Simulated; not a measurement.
# Mg on Ag(111): the work function

The potential energy of an electron, averaged over planes parallel to the surface, for a clean slab of Ag(111) and one with Mg on its upper face (PBE). Zero is each slab's Fermi level.

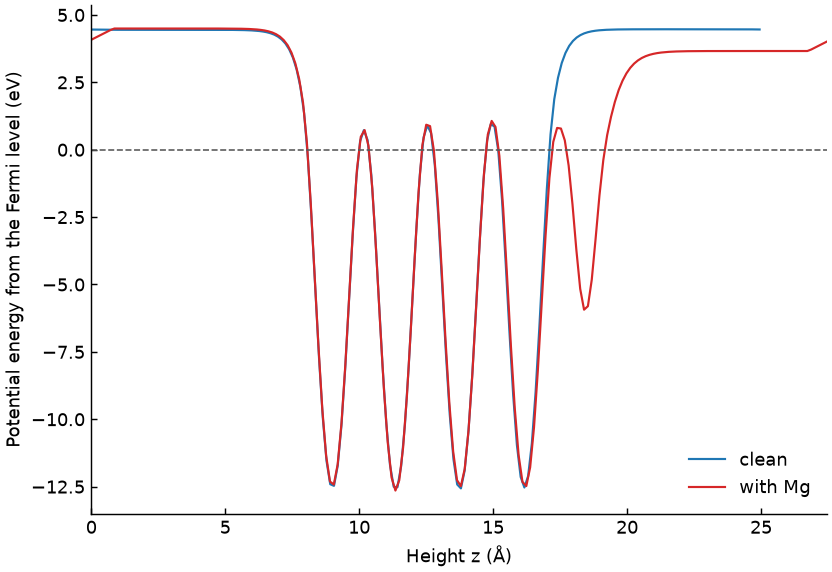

There is one Mg atom to 14.5 Å² of surface. Mg lowers the work function of the covered face from 4.47 to 3.66 eV; the bare lower face of the same slab stays at 4.50 eV. A drop means that the layer carries a dipole with its positive end outwards, of 0.06 e Å for each adsorbate. The slopes at the cell's edges are the counter-step of the dipole correction.

Values given without a source come from calculations.

Run times and hardware (PBE, cutoff 420 eV), all on 4 threads of Intel Xeon Platinum 8259CL at 2.50GHz (Skylake/Cascade Lake), shared host:

| run | formula | atoms | k-mesh | wall time |
| --- | --- | --- | --- | --- |
| relaxation of atoms | Ag | 4 | 12×12×1 | 12 s |
| relaxation of atoms and DOS | MgAg8 | 18 | 6×6×1 | 6.4 min |
